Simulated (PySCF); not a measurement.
**CoO₂H: structure of the singlet**

The task is one start of a wider search on CoO₂H: the singlet, from a trigonal planar start. It is relaxed, tested by its Hessian and followed downhill if it is a saddle.

Method: PBE0, basis Co def2-TZVP, O def2-TZVP, H def2-TZVP, no relativity, density fitting; program: PySCF 2.14.0.

## (1) Starting geometry

4 atoms, charge 0, spin multiplicity 1.

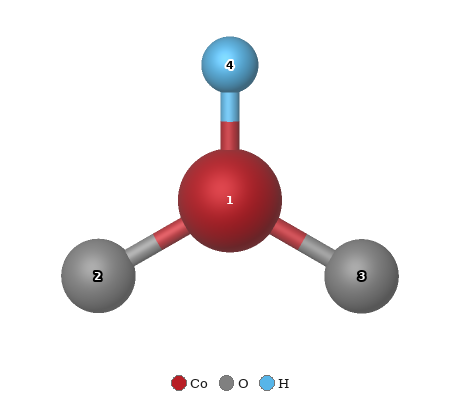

The starting geometry (cobalt red, oxygen grey, hydrogen blue); atoms are numbered from 1 in the order of the file.

Coordinates in bohr (charge 0 multiplicity 1):
```
Co    0.0000    0.0000    0.0000
O    -1.5118    2.6184    0.0000
O    -1.5118   -2.6184    0.0000
H     2.7023    0.0000    0.0000
```

## (2) First SCF at the start

One driver script runs all steps and calls PySCF; scf.py shows how it sets up the SCF of each step. The optimiser is the driver's own. After this first run the driver tries any further starts and a stability analysis.

scf.py

```python
from pyscf import gto, scf, dft
mol = gto.M(atom='''
Co     0.000000     0.000000     0.000000
O     -0.800000     1.385600     0.000000
O     -0.800000    -1.385600     0.000000
H      1.430000     0.000000     0.000000''',
    basis={'Co': 'def2-TZVP', 'O': 'def2-TZVP', 'H': 'def2-TZVP'},
    charge=0, spin=0)
mf = dft.RKS(mol, xc='PBE0')
mf.grids.atom_grid = (50, 194)
aux = {'Co': 'def2-universal-JKFIT', 'O': 'def2-universal-JKFIT', 'H': 'def2-universal-JKFIT'}
mf = mf.density_fit(auxbasis=aux)
mf.conv_tol = 1e-08
mf.diis_space = 10
mf.max_cycle = 60
mf.init_guess = 'minao'
mf.verbose = 4
mf.kernel()
```

On the command line:

```sh
> OMP_NUM_THREADS=4 python axn.py task.json out
```

Log:

```text
init E= -1532.44037773664
  HOMO = 0.156735928099167  LUMO = 0.163167367808072  gap/eV = 0.17501
cycle= 1 E= -1516.7645894242  delta_E= 15.7  |g|= 8.06  |ddm|= 13.6
  HOMO = -1.24767599373506  LUMO = -1.15987734817199  gap/eV = 2.38912
cycle= 2 E= -1470.23239100286  delta_E= 46.5  |g|= 19.5  |ddm|= 19.3
  HOMO = -0.714507632677673  LUMO = -0.65784606784518  gap/eV = 1.54184
cycle= 3 E= -1512.19739234956  delta_E=  -42  |g|= 13.3  |ddm|= 9.64
  HOMO = -0.637651211812702  LUMO = -0.556044767460876  gap/eV = 2.22062
cycle= 4 E= -1517.19377178748  delta_E=   -5  |g|= 11.5  |ddm|= 2.02
  HOMO = -0.681470657800328  LUMO = -0.671010548208219  gap/eV = 0.28463
cycle= 5 E= -1525.18941439504  delta_E=   -8  |g|= 8.37  |ddm|= 4.44
  HOMO = -0.498149507790886  LUMO = -0.429742544885693  gap/eV = 1.86145
cycle= 6 E= -1526.39985168377  delta_E= -1.21  |g|= 7.33  |ddm|= 1.53
  HOMO = -0.549941539991181  LUMO = -0.506281934552531  gap/eV = 1.18804
cycle= 7 E= -1529.33658468111  delta_E= -2.94  |g|= 5.83  |ddm|= 1.66
  HOMO = -0.470925009865832  LUMO = -0.397419482529837  gap/eV = 2.00019
cycle= 8 E= -1529.64791855667  delta_E= -0.311  |g|= 5.58  |ddm|= 0.587
  HOMO = -0.507669827325381  LUMO = -0.437867171209772  gap/eV = 1.89943
cycle= 9 E= -1529.34674820206  delta_E= 0.301  |g|= 5.85  |ddm|= 0.362
  HOMO = -0.504148933318419  LUMO = -0.439932478888045  gap/eV = 1.74742
cycle= 10 E= -1529.44025353616  delta_E= -0.0935  |g|= 5.78  |ddm|= 0.28
  HOMO = -0.518887627787867  LUMO = -0.454407997367985  gap/eV = 1.75458
cycle= 11 E= -1529.26133186754  delta_E= 0.179  |g|=  5.9  |ddm|= 0.0858
  HOMO = 0.139986316672216  LUMO = 0.145331317954095  gap/eV = 0.14544
cycle= 12 E= -1517.87514774265  delta_E= 11.4  |g|= 8.06  |ddm|= 12.2
  HOMO = -0.484305396083841  LUMO = -0.408615677612514  gap/eV = 2.05962
cycle= 13 E= -1530.60269914516  delta_E= -12.7  |g|= 4.87  |ddm|= 12.1
  HOMO = -0.38209578028281  LUMO = -0.274553126175227  gap/eV = 2.92638
cycle= 14 E= -1532.8267156723  delta_E= -2.22  |g|= 2.16  |ddm|= 1.04
  HOMO = -0.309592748058584  LUMO = -0.18712736189476  gap/eV = 3.33245
cycle= 15 E= -1530.68415536236  delta_E= 2.14  |g|= 3.96  |ddm|= 1.41
  HOMO = -0.360264303183914  LUMO = -0.237532116782769  gap/eV = 3.33971
cycle= 16 E= -1533.29602932215  delta_E= -2.61  |g|= 0.383  |ddm|= 1.39
  HOMO = -0.339731569921742  LUMO = -0.205746441147425  gap/eV = 3.64592
cycle= 17 E= -1533.31049286506  delta_E= -0.0145  |g|= 0.286  |ddm|= 0.349
  HOMO = -0.344450748716023  LUMO = -0.206788904849056  gap/eV = 3.74597
cycle= 18 E= -1533.32157167322  delta_E= -0.0111  |g|= 0.164  |ddm|= 0.166
  HOMO = -0.342348217268534  LUMO = -0.203990174043982  gap/eV = 3.76491
cycle= 19 E= -1533.32469795388  delta_E= -0.00313  |g|= 0.0449  |ddm|= 0.0415
  HOMO = -0.344920079200335  LUMO = -0.20596114266578  gap/eV = 3.78127
cycle= 20 E= -1533.32496375465  delta_E= -0.000266  |g|= 0.0161  |ddm|= 0.0193
  HOMO = -0.345514808720772  LUMO = -0.205561034439412  gap/eV = 3.80834
cycle= 21 E= -1533.325036491  delta_E= -7.27e-05  |g|= 0.00409  |ddm|= 0.0187
  HOMO = -0.345496105343698  LUMO = -0.205223254384154  gap/eV = 3.81702
cycle= 22 E= -1533.32504180606  delta_E= -5.32e-06  |g|= 0.00115  |ddm|= 0.00557
  HOMO = -0.345480422032556  LUMO = -0.205145607199463  gap/eV = 3.81870
cycle= 23 E= -1533.32504242596  delta_E= -6.2e-07  |g|= 0.000325  |ddm|= 0.0018
  HOMO = -0.345512470299739  LUMO = -0.205162479588342  gap/eV = 3.81912
cycle= 24 E= -1533.3250425663  delta_E= -1.4e-07  |g|= 0.000145  |ddm|= 0.000886
  HOMO = -0.345522340647186  LUMO = -0.205165211413568  gap/eV = 3.81931
cycle= 25 E= -1533.32504267724  delta_E= -1.11e-07  |g|= 0.000204  |ddm|= 0.00108
  HOMO = -0.34552026167874  LUMO = -0.205160494977899  gap/eV = 3.81938
cycle= 26 E= -1533.32504273761  delta_E= -6.04e-08  |g|= 7.06e-05  |ddm|= 0.000795
  HOMO = -0.345516699923631  LUMO = -0.205161233430501  gap/eV = 3.81927
cycle= 27 E= -1533.32504276826  delta_E= -3.07e-08  |g|= 2.6e-05  |ddm|= 0.000916
  HOMO = -0.345516903931579  LUMO = -0.205162023455996  gap/eV = 3.81925
cycle= 28 E= -1533.32504277045  delta_E= -2.19e-09  |g|= 8.5e-06  |ddm|= 0.000297
  HOMO = -0.345517762936866  LUMO = -0.205162872897306  gap/eV = 3.81925
Extra cycle  E= -1533.32504277009  delta_E= 3.54e-10  |g|= 4.53e-05  |ddm|= 2.24e-05
converged SCF energy = -1533.32504277009
```

This step, with its further starts and checks, needed 11 s of wall time on 4 threads of Arm Neoverse V2, shared host.

Energies from each starting density:

```tsv
start	energy (Eh)
the minimal-basis guess	-1533.325043
a thermally smeared density	-1533.325043
a smeared PBE density	-1533.325043
```

The test of internal stability and the other starts found no lower closed-shell solution.

## (3) Relaxation: trigonal planar start, singlet

The program finds C2v symmetry in the start, which this walk keeps. Threshold on the gradient: 0.0003 Eh/bohr, with a further test on the energy change.

scf.py: that of step 2 with these lines changed.

```diff
@@ -3,4 +3,4 @@
-Co     0.000000     0.000000     0.000000
-O     -0.800000     1.385600     0.000000
-O     -0.800000    -1.385600     0.000000
-H      1.430000     0.000000     0.000000''',
+Co     0.262705     0.000000     0.000000
+O     -0.537295     1.385600     0.000000
+O     -0.537295    -1.385600     0.000000
+H      1.692705     0.000000     0.000000''',
@@ -16 +15,0 @@
-mf.init_guess = 'minao'
```

Steps of the walk:

```tsv
step	energy (Eh)	change (kJ/mol)	largest symmetric gradient (Eh/bohr)
0	-1533.325043	0.00	0.11753
1	-1533.344079	-49.98	0.03658
2	-1533.350326	-66.38	0.00934
3	-1533.351673	-69.92	0.00419
4	-1533.351791	-70.23	0.00283
5	-1533.351817	-70.29	0.00162
6	-1533.351822	-70.31	0.00058
7	-1533.351822	-70.31	0.00009
```

The walk took 10 s.

Positions (Å) and forces (eV/Å) along the way:

```
step 0
Co   0.263   0.000   0.000  -6.044   0.000   0.000
O   -0.537   1.386   0.000   2.639  -2.297   0.000
O   -0.537  -1.386   0.000   2.639   2.297   0.000
H    1.693   0.000   0.000   0.765   0.000   0.000
step 1
Co   0.188   0.000   0.000  -1.881   0.000   0.000
O   -0.475   1.374   0.000   0.774   0.403   0.000
O   -0.475  -1.374   0.000   0.774  -0.403   0.000
H    1.642   0.000   0.000   0.334   0.000   0.000
step 4
Co   0.069   0.000   0.000   0.099   0.000   0.000
O   -0.366   1.467   0.000   0.023  -0.014   0.000
O   -0.366  -1.467   0.000   0.023   0.014   0.000
H    1.543   0.000   0.000  -0.146   0.000   0.000
step 7
Co   0.067   0.000   0.000   0.005   0.000   0.000
O   -0.359   1.469   0.000  -0.002   0.002   0.000
O   -0.359  -1.469   0.000  -0.002  -0.002   0.000
H    1.532   0.000   0.000  -0.001   0.000   0.000
```

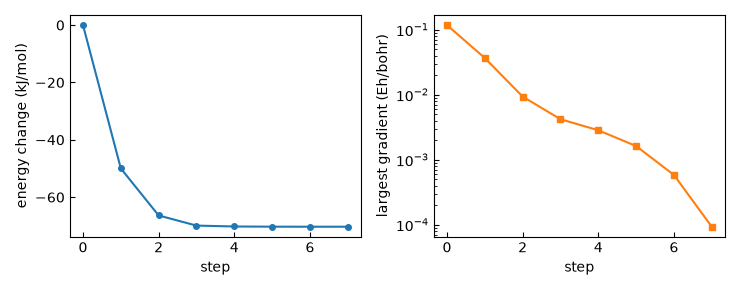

Energy and largest gradient along the walk.

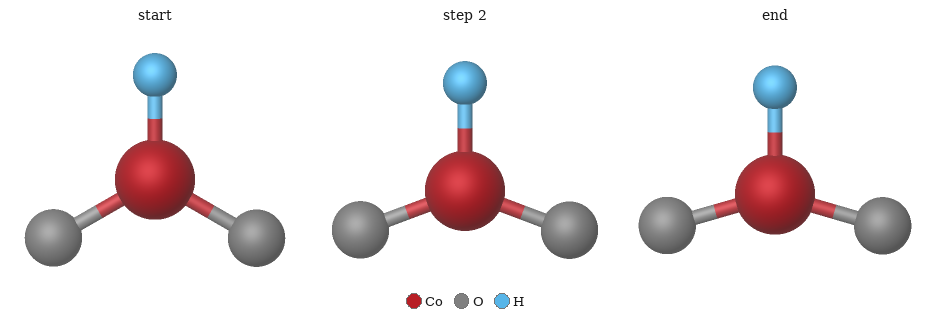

The geometry along the walk, at one scale.

End point (C2v, 7 steps, 70.3 kJ/mol gained): Co–H 1.465 Å, Co–O 1.530 Å (×2); H–Co–O 106.2° (×2), O–Co–O 147.6°.

## (4) Hessian and properties

On the finer grid the gradient is checked again; gradients at displacements of ±0.02 bohr then give force constants and infrared intensities.

scf.py: that of step 3 with these lines changed.

```diff
@@ -3,4 +3,4 @@
-Co     0.262705     0.000000     0.000000
-O     -0.537295     1.385600     0.000000
-O     -0.537295    -1.385600     0.000000
-H      1.692705     0.000000     0.000000''',
+Co     0.130079     0.000000     0.000000
+O     -0.291790     1.471089     0.000000
+O     -0.291790    -1.471089     0.000000
+H      1.594559     0.000000     0.000000''',
@@ -10 +10 @@
-mf.grids.atom_grid = (50, 194)
+mf.grids.atom_grid = (75, 302)
@@ -13 +13 @@
-mf.conv_tol = 1e-08
+mf.conv_tol = 1e-10
```

The driver hands on the density of the step before, so the log starts near convergence.

Log of the central SCF (cycles and frontier levels):

```text
init E= -1533.35174643894
  HOMO = -0.346406893335357  LUMO = -0.181693776393603  gap/eV = 4.48207
cycle= 1 E= -1533.3517464385  delta_E= 4.4e-10  |g|= 6.57e-05  |ddm|= 1.79e-05
  HOMO = -0.346419750425921  LUMO = -0.181705398839169  gap/eV = 4.48211
cycle= 2 E= -1533.35174642082  delta_E= 1.77e-08  |g|= 0.000419  |ddm|= 0.000114
  HOMO = -0.346408739090315  LUMO = -0.181695532036555  gap/eV = 4.48207
cycle= 3 E= -1533.35174643896  delta_E= -1.81e-08  |g|= 1.96e-06  |ddm|= 9.89e-05
  HOMO = -0.346408699691893  LUMO = -0.181695449587704  gap/eV = 4.48208
cycle= 4 E= -1533.35174643895  delta_E= 9.09e-12  |g|= 1.23e-06  |ddm|= 1.19e-06
  HOMO = -0.346408681139856  LUMO = -0.181695392268864  gap/eV = 4.48208
Extra cycle  E= -1533.35174643894  delta_E= 1.3e-11  |g|= 6.81e-06  |ddm|= 3.37e-06
converged SCF energy = -1533.35174643894
```

The whole step took 31 s.

Geometry: C2v; Co–H 1.464 Å, Co–O 1.530 Å (×2); H–Co–O 106.0° (×2), O–Co–O 148.0°.

Modes, for the most abundant isotopes:

| symmetry | ω (cm⁻¹) | IR (km/mol) | μ (u) |
| --- | --- | --- | --- |
| b1 | 226 | 7.2 | 1.68 |
| a1 | 249 | 5.6 | 18.02 |
| b2 | 582 | 8.1 | 1.05 |
| a1 | 1033 | 13.9 | 16.45 |
| b2 | 1162 | 207 | 20.36 |
| a1 | 2088 | 0.2 | 1.03 |

No imaginary mode, so this is a minimum.

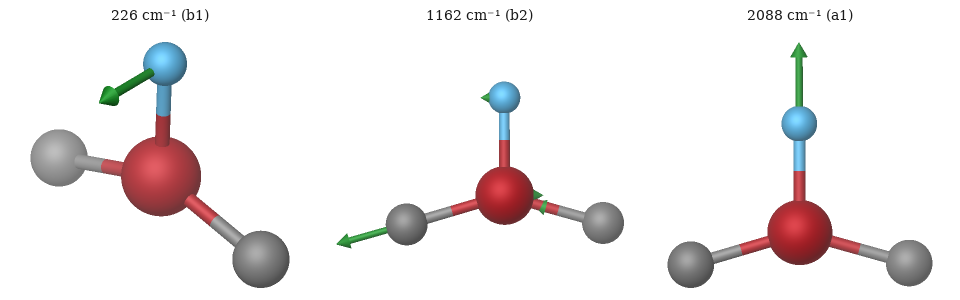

How the atoms move in 3 of the modes.

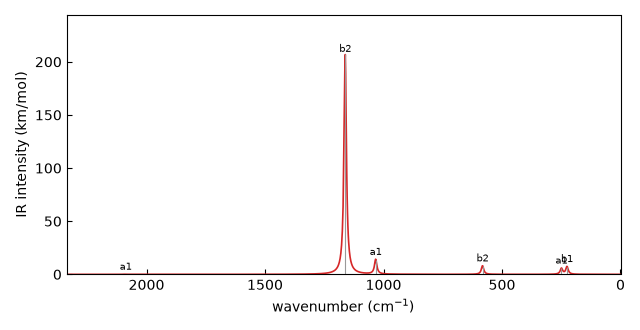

The harmonic infrared spectrum (widths in cm⁻¹). Lines are broadened to a width of 12 cm⁻¹ (Lorentzian).

Constants and moments:

| Item | Value |
| --- | --- |
| Dipole moment | 0.74 D |
| Highest occupied level | -9.43 eV |
| Lowest empty level | -4.94 eV |
| Rotational constants | 2.683, 0.2435, 0.2232 cm⁻¹ |
| Zero-point energy | 31.9 kJ/mol |
| Principal polarisabilities | 19.8, 31.5, 48.7 bohr³ |
| Atomisation energy without zero-point energy | 857 kJ/mol |
| Principal traceless quadrupole moments about the centre of mass | -5.25, 2.18, 3.08 D Å |
| Entropy at 298.15 K and 1 bar | 269.1 J/(mol K) |
| Heat capacity Cp at 298.15 K | 55.1 J/(mol K) |
| Enthalpy at 298.15 K above 0 K | 13.15 kJ/mol |
| Rotational symmetry number | 2 |

Populations by atom (charges in e):

```tsv
atom	Mulliken	Löwdin	polar tensor	Mayer order to Co1
Co1	0.82	0.21	1.01	–
O2,3	-0.43	-0.14	-0.51	1.76
H4	0.05	0.07	0.01	0.84
```

Mulliken populations on Co1: s 6.54, p 12.36, d 7.28, f 0.00.

## (5) The broken-symmetry singlet

A stability analysis found the closed shell of the lowest minimum unstable towards spin polarisation, so the unrestricted solution is followed.

The program finds C2v symmetry in the start, which may break.

scf.py: that of step 4 with these lines changed.

```diff
@@ -3,4 +3,4 @@
-Co     0.130079     0.000000     0.000000
-O     -0.291790     1.471089     0.000000
-O     -0.291790    -1.471089     0.000000
-H      1.594559     0.000000     0.000000''',
+Co     0.130746     0.000000     0.000000
+O     -0.291123     1.471089     0.000000
+O     -0.291123    -1.471089     0.000000
+H      1.595225     0.000000     0.000000''',
@@ -9,2 +9,2 @@
-mf = dft.RKS(mol, xc='PBE0')
-mf.grids.atom_grid = (75, 302)
+mf = dft.UKS(mol, xc='PBE0')
+mf.grids.atom_grid = (50, 194)
@@ -13 +13 @@
-mf.conv_tol = 1e-10
+mf.conv_tol = 1e-08
```

Steps of the walk:

```tsv
step	energy (Eh)	change (kJ/mol)	largest gradient (Eh/bohr)
0	-1533.353296	0.00	0.00848
1	-1533.353502	-0.54	0.00160
2	-1533.354026	-1.91	0.00591
3	-1533.355155	-4.88	0.00697
4	-1533.355208	-5.02	0.01018
5	-1533.355564	-5.95	0.00253
6	-1533.355602	-6.05	0.00196
7	-1533.355614	-6.08	0.00059
8	-1533.355615	-6.09	0.00012
```

The walk took 45 s.

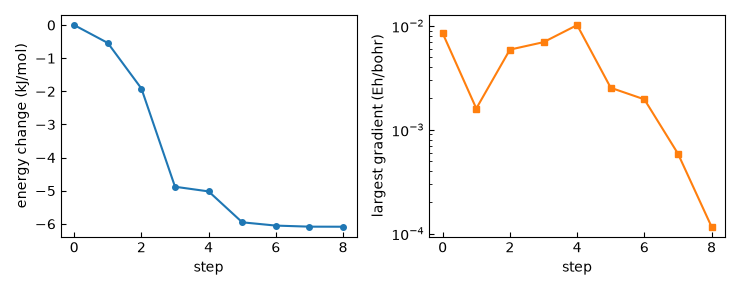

How energy and gradient fall.

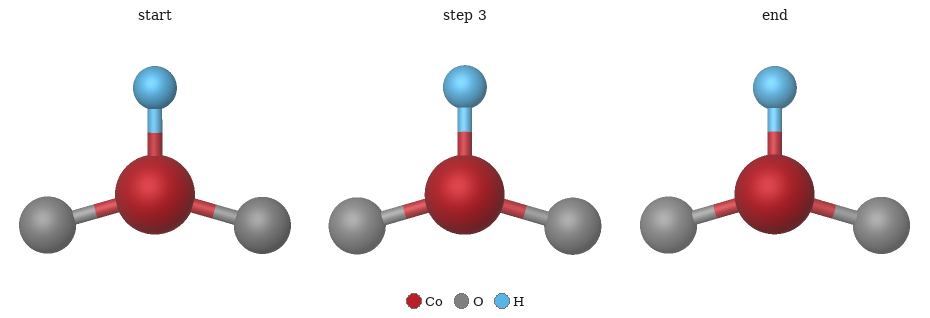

Start and end of the relaxation, with a step between.

End point (Cs, 8 steps, 6.1 kJ/mol gained): Co–H 1.462 Å, Co–O 1.547 Å (×2); H–Co–O 104.9° (×2), O–Co–O 140.9°.

## (6) Frequencies

The same treatment as at the point before.

scf.py: that of step 5 with these lines changed.

```diff
@@ -3,4 +3,4 @@
-Co     0.130746     0.000000     0.000000
-O     -0.291123     1.471089     0.000000
-O     -0.291123    -1.471089     0.000000
-H      1.595225     0.000000     0.000000''',
+Co     0.139313    -0.000000     0.093630
+O     -0.306640     1.458195    -0.168123
+O     -0.306640    -1.458195    -0.168123
+H      1.582817    -0.000000    -0.138072''',
@@ -10 +10 @@
-mf.grids.atom_grid = (50, 194)
+mf.grids.atom_grid = (75, 302)
@@ -13 +13 @@
-mf.conv_tol = 1e-08
+mf.conv_tol = 1e-10
```

Log of the central SCF (cycles and frontier levels):

```text
init E= -1533.35554019066
[... the frontier-level lines of each cycle are left out ...]
cycle= 1 E= -1533.35554018881  delta_E= 1.84e-09  |g|= 7.38e-05  |ddm|= 3.73e-05
cycle= 2 E= -1533.35554014313  delta_E= 4.57e-08  |g|= 0.000376  |ddm|= 0.000177
cycle= 3 E= -1533.35554019016  delta_E= -4.7e-08  |g|= 5.09e-05  |ddm|= 0.000142
cycle= 4 E= -1533.3555401908  delta_E= -6.37e-10  |g|= 1.57e-06  |ddm|= 1.46e-05
cycle= 5 E= -1533.35554019082  delta_E= -1.77e-11  |g|= 1.76e-06  |ddm|= 7.22e-06
Extra cycle  E= -1533.35554019081  delta_E= 8.19e-12  |g|= 5.65e-06  |ddm|= 4.47e-06
converged SCF energy = -1533.35554019081  <S^2> = 0.71738036  2S+1 = 1.9671099
```

The whole step needed 1.7 min of wall time on 4 threads of Arm Neoverse V2, shared host.

Geometry: Cs; Co–H 1.462 Å, Co–O 1.547 Å (×2); H–Co–O 104.9° (×2), O–Co–O 140.9°.

Harmonic modes (main isotopes):

```
ω (cm⁻¹)  IR (km/mol)     type
     221         14.3     bend
     274         13.4     bend
     581          4.3     bend
     926         11.9  stretch
     994         44.0  stretch
    2088          0.3  stretch
```

No imaginary mode, so this is a minimum.

The SCF density has lower symmetry than the nuclear frame, so the modes carry no labels.

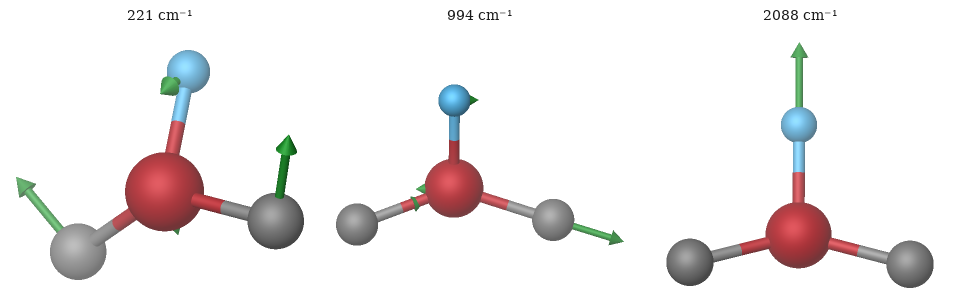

Displacements of 3 of the modes, as arrows (one member where a mode is degenerate).

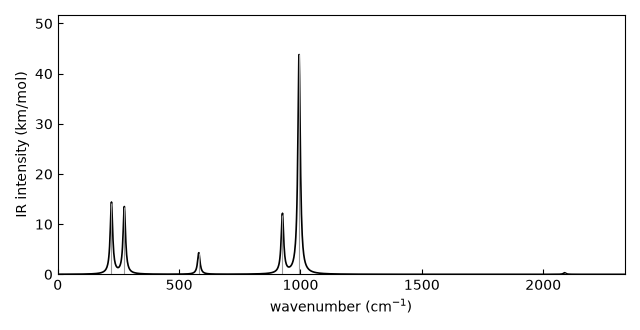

The harmonic infrared spectrum (widths in cm⁻¹). Lines are broadened to a width of 12 cm⁻¹ (Lorentzian).

Properties at this point:

```
Dipole moment                                                   : 1.24 D
Highest occupied level                                          : -9.36 eV
Lowest empty level                                              : -4.67 eV
Rotational constants                                            : 2.077, 0.2455, 0.2233 cm⁻¹
Zero-point energy                                               : 30.4 kJ/mol
Principal polarisabilities                                      : 21.4, 33.2, 53.2 bohr³
Atomisation energy without zero-point energy                    : 867 kJ/mol
Principal traceless quadrupole moments about the centre of mass : -5.57, 2.23, 3.33 D Å
Entropy at 298.15 K and 1 bar                                   : 275.7 J/(mol K)
Heat capacity Cp at 298.15 K                                    : 56.1 J/(mol K)
Enthalpy at 298.15 K above 0 K                                  : 13.17 kJ/mol
Rotational symmetry number                                      : 1
Spin squared ⟨S²⟩                                               : 0.717
```

Populations by atom (charges in e):

```csv
atom,Mulliken,Löwdin,polar tensor,spin (Mulliken),Mayer order to Co1
Co1,0.80,0.20,0.74,0.00,–
O2,-0.42,-0.13,-0.37,0.55,1.74
O3,-0.42,-0.13,-0.37,-0.55,1.74
H4,0.05,0.06,-0.01,0.00,0.84
```

Mulliken populations on Co1: s 6.50, p 12.38, d 7.32, f 0.00.

## (7) The points found, side by side

| spin | group | bonds | imaginary modes (cm⁻¹) | ΔE (kJ/mol) | with zero-point energy |
| --- | --- | --- | --- | --- | --- |
| broken-symmetry (Ms = 0) | Cs (density of lower symmetry) | Co–H 1.462 Å, Co–O 1.547 Å (×2) | none | 0.0 | 0.0 |
| singlet | C2v | Co–H 1.464 Å, Co–O 1.530 Å (×2) | none | 10.0 | 11.5 |

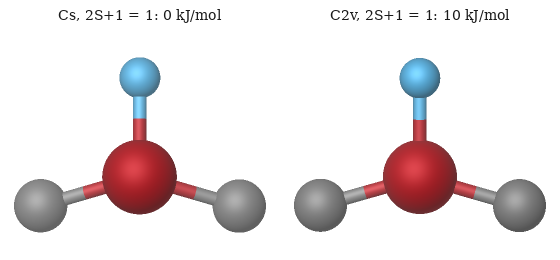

The points, lowest first (cobalt red, oxygen grey, hydrogen blue).

## (8) Outcome

| quantity | value |
| --- | --- |
| minimum | broken-symmetry (Ms = 0), Cs |
| geometry | Co–H 1.462 Å, Co–O 1.547 Å (×2); H–Co–O 104.9° (×2), O–Co–O 140.9° |
| wavenumbers (cm⁻¹) | 221, 274, 581, 926, 994, 2088 |
| dipole moment | 1.24 D |
| highest occupied, lowest empty level (either spin) | -9.36, -4.67 eV |
| polar-tensor charge of Co1 | +0.74 e |
| zero-point energy | 30.4 kJ/mol |
| entropy at 298.15 K | 275.7 J/(mol K) |
| atomisation energy (no zero-point energy) | 867 kJ/mol |
| ⟨S²⟩ | 0.717 |

What this shows: From C2v at the start the molecule goes to a Cs minimum. The determinant is spin-contaminated (⟨S²⟩ = 0.72 against 0.00), so it is no pure spin state. In the infrared the band at 994 cm⁻¹ (stretch) leads. Only this shape and spin were tried, so other structures or states may lie lower. The determinant is spin-contaminated (⟨S²⟩ = 0.72, pure value 0.00). The SCF density has lower symmetry than the nuclear frame.

The search up to here took 3.4 min.
